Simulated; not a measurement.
Errors in the atomisation enthalpy at 298 K

10 molecules with nitrogen; the atomisation enthalpy at 298 K in kJ/mol, computed less measured. Shapes, held fixed at every level: PBE0-D4/def2-TZVP. Flexible molecules stand in one conformer, not always the lowest. Thermal terms are harmonic and unscaled (PBE0-D4/def2-TZVP); the spin-orbit lowering of the free atoms is taken from their spectra. Programs: an electronic-structure code. Measured values: Active Thermochemical Tables, CRC Handbook of Chemistry and Physics, NIST-JANAF tables.

Levels: A = r2SCAN-D4/def2-TZVPP; B = CCSD(T)/def2-SVP; C = CCSD(T)/CBS estimate.

| molecule | from tabulated heats | A | B | C |
| --- | --- | --- | --- | --- |
| HOCN (cyanic acid) | 1671 | -8 | -121 | -8 |
| CHNS (isothiocyanic acid) | 1557 | +24 | -131 | -12 |
| NF3 (nitrogen trifluoride) | 843 | +30 | -137 | -3 |
| CH5N (methylamine) | 2300 | -15 | -139 | 0 |
| C2H5NS (thioacetamide) | 3262 | +11 | -208 | -10 |
| C2H7N (dimethylamine) | 3448 | -11 | -176 | -2 |
| C4H5N (pyrrole) | 4322 | +21 | -203 | -17 |
| C4H9N (SMILES C1CCNC1) | 5306 | -5 | -246 | -10 |
| C4H9NO (butyramide) | 5833 | +7 | -282 | -16 |
| C6H9N (2,5-dimethylpyrrole) | 6696 | +30 | -284 | -22 |

(1) Which level does best on this set, which worst, and which err to one side?

Results:

(1) 
| level | kind | mean error | mean absolute error | worst case |
| --- | --- | --- | --- | --- |
| r2SCAN-D4/def2-TZVPP | meta-GGA | +8.4 | 16.2 | NF3 |
| CCSD(T)/def2-SVP | coupled cluster or CI | -192.7 | 192.7 | C6H9N |
| CCSD(T)/CBS estimate | coupled cluster or CI | -10.0 | 10.0 | C6H9N |

On this set CCSD(T)/CBS estimate has the smallest mean absolute error and CCSD(T)/def2-SVP the largest. CCSD(T)/def2-SVP is too low in 10 of 10; CCSD(T)/CBS estimate is too low in 9 of 10. Heats of the atoms come from ATcT where it has them. The levels differ in basis as well as in method. For CCSD(T)/def2-SVP the error tends to grow with the atomisation enthalpy. Correlated wave functions converge slowly with the basis. The CBS estimate extrapolates MP2 from def2-TZVPP and def2-QZVPP and adds CCSD(T) − MP2 in the triple-zeta set or, for some species, extrapolates the CCSD(T) correlation energy itself, cores frozen. The set is small.

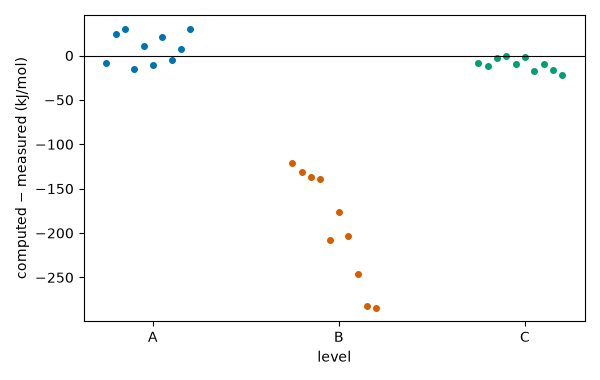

Errors of each level, one point a molecule.

Wall times with 4 to 16 atoms in the input, where recorded: CCSD(T)/def2-SVP single point (10 runs), 0.6 to 12 s each on 2 to 4 threads, plus one NVIDIA H100 GPU for 2 of the runs; r2SCAN-D4/def2-TZVPP single point (10 runs), 1.9 to 6.5 s each on 2 to 4 threads, plus one NVIDIA H100 GPU for 2 of the runs; PBE0-D4/def2-TZVP vibrational analysis (10 runs), 20 s to 6.2 min each on 2 to 4 threads, plus one NVIDIA H100 GPU for 2 of the runs. They ran on 2 to 4 threads of various AMD EPYC and Arm Neoverse processors (where recorded), plus one NVIDIA H100 GPU for 6 of the runs. Each time covers all that its run computed. Some hosts and some GPUs were shared with other jobs. The program was a development build.
